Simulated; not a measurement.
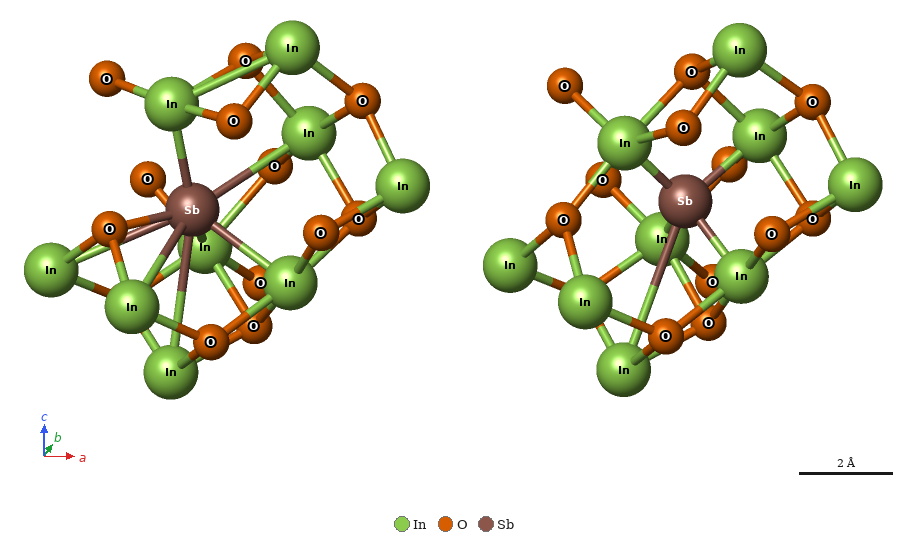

Two geometries of a defect cell of composition In$_{32}$O$_{47}$Sb (cell charge −1), drawn at one scale. One is the start of a relaxation, the other its converged end. Style: ball-and-stick. Shown: the atoms within 4.2 Å of the atom that moves most (axes of the cell of the calculation (origin shifted)), slightly off an axis.

Level of theory: DFT, PBEsol, PAW, plane waves. Set-up: plane-wave cutoff 420 eV; k-point mesh 1 × 1 × 1; mesh shifted by (0.25, 0.25, 0.25); no spin polarisation; atoms relaxed in a fixed cell; force threshold 0.03 eV/Å; at most 80 steps.

Q: Which geometry has the lower energy?

A: The left one is the relaxed one. The energy falls by 9.129 eV per cell of the calculation in 11 geometry steps. The largest force component goes from 10 to 0.016 eV/Å. The atom that moves furthest is the Sb atom (0.90 Å roughly along [−3 −2 0]). By element the largest moves are Sb 0.90 Å, In 0.88 Å, O 0.29 Å. The lattice vectors keep their values. Near-neighbour distances that change, for instance: In–Sb 2.220 → 3.127 Å, O–Sb 3.000 → 2.113 Å, In–O 2.140 → 3.003 Å, In–Sb 4.020 → 3.341 Å. Bonds break, among them: In–O (2.14 → 3.00 Å). Among the angles between lasting bonds that change: In–Sb–In 99.9° → 74.8°, In–Sb–In 102.2° → 77.7°, O–In–Sb 99.0° → 78.1°.

Limits of the set-up: the cell is charged, on a uniform background, and energies carry no finite-size correction.

Cost: the PBEsol relaxation behind this (80 atoms in its input) took 10 s of wall time on one NVIDIA GB200 GPU, with 8 threads of Arm Neoverse V2. Command: `dft run in.yaml --threads 8 --pin off --max-ram 118750MiB --runs-dir r --events-out ev --progress --plain --backend cuda --devices 0, --max-vram 170GiB`. The host was shared, so the time is rough. The program was a development build.
